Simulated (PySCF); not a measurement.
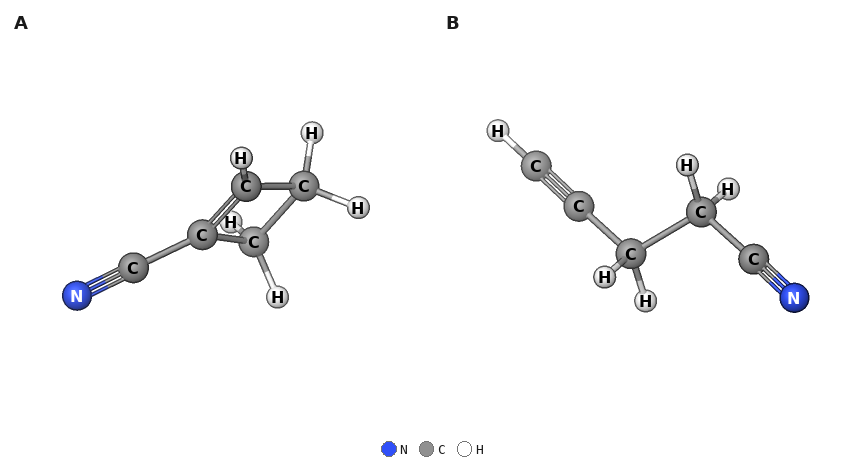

2 stationary structures of one formula. Geometries: PBE0-D3(BJ)/def2-SVP. Electronic energies: PBE0-D3(BJ)/def2-SVP (PySCF 2.14.0), without zero-point energy. No frequency run is at hand to confirm each as a minimum. Each is one conformer, not always the lowest.

Question: Are they conformers, stereoisomers or constitutional isomers?

Answer: They are constitutional isomers of C5H5N: A `N#CC1=CCC1`, B `C#CCCC#N`.

Question: Which structure is the most stable?

Answer: A is lowest; B lies 0.685 eV above it.

Cost: of two timed runs behind this (PBE0-D3(BJ)/def2-SVP geometry optimisation; inputs of 11 atoms), the shorter took 13 s of wall time and the longer 18 s, on one thread (processor not recorded).
